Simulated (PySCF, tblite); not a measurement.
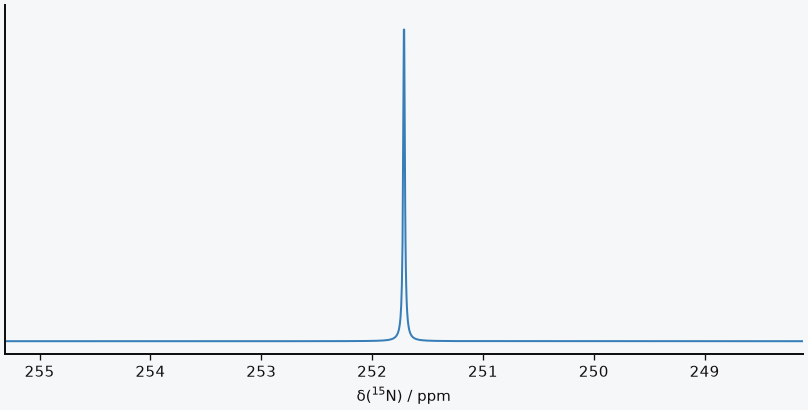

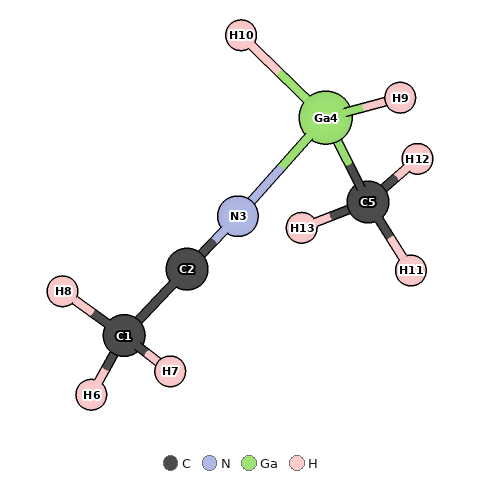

Spectrum and numbered structure of C₃H₈GaN, SMILES CC#[N+][GaH2-][CH3], singlet. GIAO shifts, PBE0/pcSseg-1 in PySCF, at a GFN2-xTB geometry (a minimum by its frequencies), against NH₃ for ¹⁵N computed at the same level (¹⁵N: a single molecule, while the usual scales start at liquid NH₃ or nitromethane; multiply bonded nitrogen can come out tens of ppm too deshielded). Gas phase, fully decoupled, line heights follow the number of nuclei, widths are arbitrary (no quadrupolar broadening); values of one conformer, averaged over methyl-type rotors and exact or near symmetry.

Question: Where does the ¹⁵N line lie?

Answer: At 251.7 ppm (N3).

Note: the tight-binding geometry is rougher than a DFT one and adds to the error; relativity, spin-orbit coupling included, is left out, which matters for Ga nuclei and their neighbours.

Wall time with 13 atoms in the input: PBE0/pcSseg-1 NMR shielding in PySCF, 24 s, on one thread of Arm Neoverse N1. The hosts were shared with other jobs, which can slow a run.
